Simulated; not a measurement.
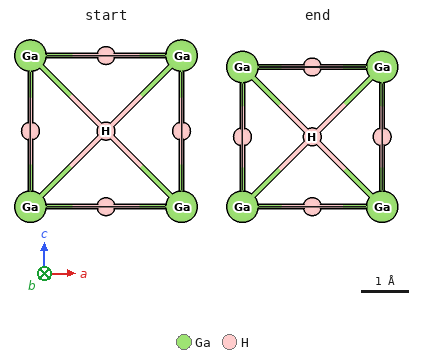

The structure of a crystal of GaH3 (built on the Cu3Au (L1_2)_221 type) (coarse preliminary run) before (left) and after (right) a relaxation, at one scale.

A ball-and-stick model of the cell of the calculation, seen along the b axis.

Case: Cu3Au (L1_2) type (Pm-3m, No. 221).

Computed with DFT PBE, scalar-relativistic, plane waves, PAW. (plane-wave cutoff 420 eV; k-point mesh 6 × 6 × 6; occupations gaussian; smearing width 0.1 eV; no spin polarisation; cell and atoms relaxed; force threshold 0.04 eV/Å; at most 70 steps)

Summarise the run.

Over 3 accepted moves (4 points after the start) the energy falls by 79.5 meV per atom. All forces vanish by symmetry, so only the cell relaxes. Pressure: −11.73 GPa at the start and −0.35 GPa at the end. At 1 point the geometry stayed and the basis and grid were re-selected for the new cell (energy shift of 1.4 meV per atom at most each time). The atoms keep their places relative to the cell (all moves are under 0.005 Å). Cell: a = b = c 3.270 → 3.023 Å (−7.6 %). Volume −21.0 %. Some distances before and after: Ga–H 2.312 → 2.138 Å. The space group stays Pm-3m (No. 221). Cost: 4.1 s on 1 thread of Intel(R) Xeon(R) Platinum 8488C (Sapphire Rapids), on a shared host, peak memory 0.33 GiB.

Limits of the set-up: without a dispersion correction the spacing of layers or molecules that only dispersion holds together is unreliable.
